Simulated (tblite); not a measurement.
Molecular dynamics of C5H9N

System: C5H9N (1-piperideine).
Method: GFN2-xTB Langevin dynamics, gas phase (tblite 0.8.0).

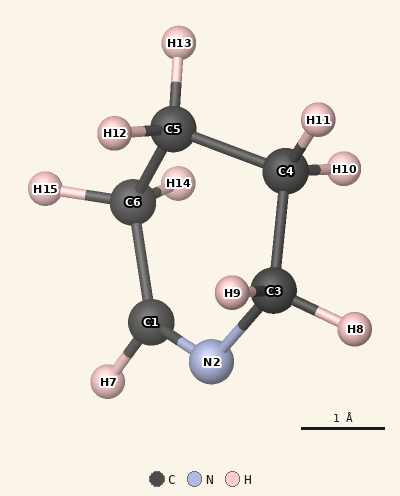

Figure 1. The starting structure (ball-and-stick view, seen at a tilt; atoms are numbered from 1 in the order of the input).

**Input file**
```
{"job": {"dt": 1.5, "steps": 5000, "equilibration": 400, "friction": 0.005, "h_mass": 4.0, "temperature": 500, "xc": "GFN2-xTB", "basis": "xTB", "kind": "md"}, "charge": 0, "multiplicity": 1}
C      1.135316    -1.087819     0.208208
N      0.034097    -1.652984     0.412700
C     -1.200162    -0.923774     0.297752
C     -1.052156     0.599147     0.297439
C      0.072922     0.993234    -0.654974
C      1.370417     0.346451    -0.174617
H      2.020686    -1.705594     0.324471
H     -1.836313    -1.253846     1.125160
H     -1.677598    -1.261632    -0.629145
H     -0.806718     0.938929     1.306308
H     -1.994126     1.062281     0.000599
H     -0.162586     0.633552    -1.659618
H      0.179324     2.078928    -0.701787
H      1.755915     0.872650     0.704930
H      2.143326     0.392435    -0.945073
```

The first line tells a small driver script what to run in tblite; the rest is the geometry in Å.

Command:
```bash
OMP_NUM_THREADS=1 python <driver script> task.json out
```

**Output**
```
t/fs     T/K   E - E0/eV
     0.0    498.3    -0.0000
   337.5    456.7     0.9496
   675.0    445.2     1.1445
  1012.5    432.2     0.6265
  1350.0    649.7     1.0617
  1687.5    333.8     0.9725
  2025.0    515.6     0.9456
  2362.5    586.2     0.6377
  2700.0    390.9     0.7671
  3037.5    410.9     0.6535
  3375.0    423.9     0.7053
  3712.5    502.7     1.0159
  4050.0    492.3     1.2790
  4387.5    597.4     0.9237
  4725.0    549.1     0.8550
  5062.5    708.6     0.9407
  5400.0    432.2     1.2818
  5737.5    456.2     1.2029
  6075.0    393.9     1.2056
  6412.5    313.7     1.2907
  6750.0    356.9     0.7210
  7087.5    458.7     0.5728
  7425.0    492.0     0.5921
  7762.5    451.9     0.7747
  8100.0    408.0     0.6456
```

**Trajectory as extended XYZ (Å, eV, eV/Å), 7 of the 25 frames kept, from step=0 to step=5400**
```
15
Properties=species:S:1:pos:R:3:forces:R:3 step=0 time_fs=0.0 energy=-495.40229 temperature=498.3
C     1.1353   -1.0878    0.2082   -0.0030   0.0000   0.0010
N     0.0341   -1.6530    0.4127    0.0020   0.0030   0.0010
C    -1.2002   -0.9238    0.2978   -0.0020  -0.0020  -0.0010
C    -1.0522    0.5991    0.2974    0.0010  -0.0010   0.0000
C     0.0729    0.9932   -0.6550    0.0010  -0.0010   0.0000
C     1.3704    0.3465   -0.1746   -0.0020   0.0000  -0.0010
H     2.0207   -1.7056    0.3245    0.0000  -0.0010   0.0000
H    -1.8363   -1.2538    1.1252    0.0020   0.0010  -0.0010
H    -1.6776   -1.2616   -0.6291   -0.0010   0.0000  -0.0010
H    -0.8067    0.9389    1.3063    0.0000   0.0010   0.0030
H    -1.9941    1.0623    0.0006    0.0000   0.0000  -0.0010
H    -0.1626    0.6336   -1.6596   -0.0010   0.0000   0.0000
H     0.1793    2.0789   -0.7018    0.0010   0.0000   0.0000
H     1.7559    0.8727    0.7049   -0.0010  -0.0010  -0.0010
H     2.1433    0.3924   -0.9451    0.0000   0.0010   0.0010
15
Properties=species:S:1:pos:R:3:forces:R:3 step=900 time_fs=1350.0 energy=-494.34062 temperature=649.7
C     0.0862   -0.4642    0.6933    1.5530   1.0510  -0.0080
N    -1.0486   -0.5036    1.2310    1.6860   1.1650   0.5920
C    -2.1943   -0.3777    0.4760   -2.8340  -1.5220  -1.5050
C    -2.0247    0.0073   -0.9695    2.0990  -1.7380  -1.7110
C    -0.8421   -0.8750   -1.5124    0.1810   0.7560   0.6380
C     0.4841   -0.4243   -0.7770   -2.9820  -0.1930  -0.6310
H     0.9245   -0.1618    1.3404   -0.1790  -0.9530   0.1390
H    -2.9208    0.3756    0.8563    0.3810  -0.9110   0.7100
H    -2.5794   -1.4445    0.4192   -0.6620   1.0110   0.5500
H    -1.5746    0.9525   -1.0383   -0.3110   1.8410  -0.1620
H    -2.7915   -0.1952   -1.7305   -0.4470   0.5090   1.0360
H    -1.0665   -1.8744   -1.1876    0.1520  -0.7400  -0.2270
H    -0.8806   -0.8058   -2.6010    0.6670  -0.0810   0.1110
H     0.7295    0.5779   -1.0767   -0.0250   0.8040   0.0750
H     1.3066   -0.9918   -1.1299    0.7220  -1.0000   0.3930
15
Properties=species:S:1:pos:R:3:forces:R:3 step=1800 time_fs=2700.0 energy=-494.63518 temperature=390.9
C     0.8043    1.7705    2.7097   -3.3610  -0.3250   1.5990
N    -0.2436    1.3068    3.3579    2.7140   0.0660  -1.9490
C    -0.8197    0.0400    2.9500    1.3530  -0.5580   0.2610
C    -0.5319   -0.3885    1.5141   -0.9560   1.2970  -1.7610
C     0.9747   -0.1703    1.1794   -0.7980  -0.2030   1.0280
C     1.4109    1.3050    1.4027   -0.4000   0.0940   0.3710
H     1.0674    2.7398    3.1494    0.4660  -0.3410  -0.4610
H    -1.8182    0.0088    3.3154   -1.2180   0.3620  -0.4120
H    -0.3741   -0.7619    3.5579    0.4600   0.1640   0.3210
H    -1.1495    0.2891    0.7749    0.8970  -1.1870   1.2060
H    -0.8008   -1.4599    1.2907    0.1500   1.0840   0.4340
H     1.4950   -0.8485    1.8533    0.4380   0.2660   0.4160
H     1.0942   -0.6527    0.2325    0.4820   0.5890  -1.0570
H     0.9577    2.0064    0.6215    0.8610  -0.9250   0.7030
H     2.5205    1.4736    1.5386   -1.0890  -0.3820  -0.6990
15
Properties=species:S:1:pos:R:3:forces:R:3 step=2700 time_fs=4050.0 energy=-494.12332 temperature=492.3
C    -1.5956    1.3394    4.3114   -0.7950   2.9380  -1.5630
N    -2.0806    0.2129    4.3676   -0.8740  -2.0130   1.0530
C    -1.5934   -0.9188    3.6432    1.7440   0.4720  -0.4010
C    -1.0854   -0.4227    2.2933    1.3110   0.9740  -0.7280
C     0.0236    0.6522    2.4396   -0.9800  -0.5510   0.2280
C    -0.5879    1.8647    3.2860    0.2080  -2.5310  -1.0560
H    -2.3251    2.1191    4.7197    1.5140  -0.6130   0.0660
H    -2.4089   -1.5227    3.3699   -1.1950  -1.1780   0.5080
H    -0.8161   -1.4589    4.2768   -0.8620   0.4570  -0.9040
H    -1.8638    0.1647    1.7523   -0.0730  -0.8900   0.4560
H    -0.5968   -1.0928    1.5573   -0.9230  -0.6470   0.7890
H     0.9214    0.2141    2.9510   -0.7460   0.5540  -0.4460
H     0.1924    0.7200    1.3398    0.7490   1.5080   1.0040
H    -1.0428    2.6023    2.6593   -0.5260   0.2900  -0.4190
H     0.2732    2.2783    3.6782    1.4480   1.2290   1.4140
15
Properties=species:S:1:pos:R:3:forces:R:3 step=3600 time_fs=5400.0 energy=-494.12052 temperature=432.2
C    -4.5599    2.4941    2.6276   -2.3940  -0.7040  -1.9320
N    -5.1860    2.1603    1.5470    1.9120  -0.0980   0.0170
C    -4.4345    1.3421    0.4987   -0.2380   2.0460   2.5450
C    -3.0691    0.9565    1.0457    1.5960   1.6690  -1.8060
C    -2.9411    0.7085    2.5278   -1.7330  -1.9390  -1.0140
C    -3.3354    1.9606    3.2073    2.7350   1.3200  -2.0300
H    -5.1921    2.9780    3.3593   -0.1650   0.5410  -0.1810
H    -4.3282    1.9355   -0.4161   -0.0630   0.1480   0.3060
H    -5.0033    0.5006    0.2507   -1.1710  -1.2110  -0.0900
H    -2.5102    1.9318    1.0293    0.2750  -0.8020  -1.2010
H    -2.7272    0.2100    0.2722    0.4720   0.5350   1.3500
H    -3.6372   -0.0744    2.6858   -0.9990  -1.0950   0.8990
H    -2.0105    0.3583    2.8619    1.4830  -0.3630   0.0400
H    -2.3564    2.5330    3.0869   -1.3050   0.5330  -0.0120
H    -3.4663    1.9263    4.2120   -0.4040  -0.5810   3.1100
15
Properties=species:S:1:pos:R:3:forces:R:3 step=4500 time_fs=6750.0 energy=-494.68131 temperature=356.9
C    -4.2873    1.3709    1.9170    1.1410  -1.5330  -0.7330
N    -4.1543    2.0963    0.9128    0.4620   0.0630  -1.7300
C    -3.0169    1.8903   -0.0895   -0.9200   0.8480   2.1830
C    -1.8692    1.1497    0.5713   -0.1780  -1.7210  -2.4260
C    -2.4604   -0.1168    1.1746    0.6210   1.4570   0.2250
C    -3.3631    0.2289    2.2968   -1.6030  -0.5700  -0.9840
H    -5.1357    1.3793    2.5394   -0.9380   0.8500   0.5380
H    -2.7436    2.9052   -0.3207    0.2080   0.5260  -0.2540
H    -3.3868    1.4425   -0.9979   -0.3580  -0.3580   0.0360
H    -1.3146    1.8029    1.1833    0.5100   0.3810   0.9960
H    -1.2074    0.6556   -0.1809    0.0470   1.1910  -0.0060
H    -3.0093   -0.5885    0.4015   -0.4930  -0.6920  -0.7470
H    -1.6573   -0.7154    1.4964    0.9070  -1.1070   0.4640
H    -2.8534    0.5436    3.1352    1.2780   0.5870   1.9680
H    -3.8800   -0.6984    2.5211   -0.6830   0.0770   0.4720
15
Properties=species:S:1:pos:R:3:forces:R:3 step=5400 time_fs=8100.0 energy=-494.75667 temperature=408.0
C    -4.5625   -0.4758   -0.2952   -0.0970   2.1750  -1.5900
N    -5.3892    0.1028    0.4367   -0.1620  -0.5610   0.7830
C    -5.8339    1.4225    0.1513    0.5730   0.1050  -0.9160
C    -4.9507    2.0832   -0.8844    3.1060   0.5520   0.6610
C    -4.6620    1.2587   -2.1316   -1.5220  -0.4950  -0.5800
C    -4.0358   -0.0423   -1.6609   -0.7870  -1.1740  -0.4480
H    -3.9956   -1.2546    0.0417    0.6260  -2.3630   1.0940
H    -5.7104    1.9340    1.0980   -0.4770   0.3280   0.2310
H    -6.8234    1.4819   -0.2486   -1.0030  -0.3040   0.2910
H    -3.9176    2.2299   -0.3362   -1.4280  -0.1070  -0.9980
H    -5.2586    3.0579   -1.1830   -0.5540   0.7580   0.0220
H    -5.6547    1.0079   -2.6421    1.0020   0.3250   0.5890
H    -4.0826    1.8153   -2.8923   -0.0200  -0.3070   0.5770
H    -2.9526   -0.0081   -1.5761    0.1030   0.0650  -0.2380
H    -4.3382   -0.9139   -2.3358    0.6390   1.0030   0.5240
```

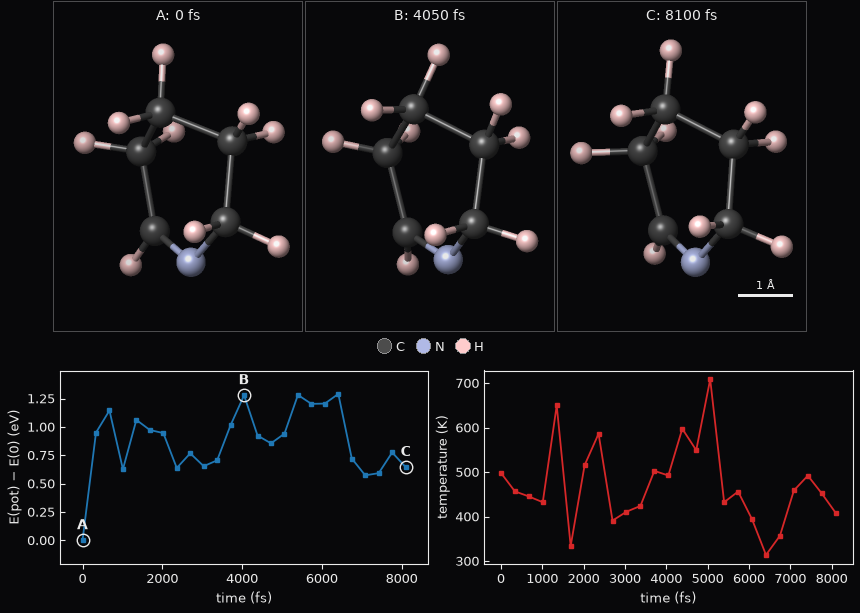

Figure 2. Frames of the molecular dynamics (ball-and-stick, seen at a tilt) above the curves, on which the letters mark them. The trajectory kept here has 25 frames over 8100 fs. The temperature starts at 498 K, ranges from 314 to 709 K and averages 470 K over the second half. The potential energy ends 0.646 eV above its first value. After an unweighted best fit of the last frame on the first, the root-mean-square displacement is 0.18 Å, and H7 has moved furthest (0.47 Å).

**Summary**

| quantity | value |
| --- | --- |
| outcome | finished |
| mean temperature over the second half | 470 K |
| trajectory | 25 frames kept, 8100 fs |
| hardware | 1 CPU thread, shared host |
| wall time | 23 s |
| peak memory | 0.42 GiB |

Hardware used: one thread of Arm Neoverse V1. The machine was shared with other jobs.
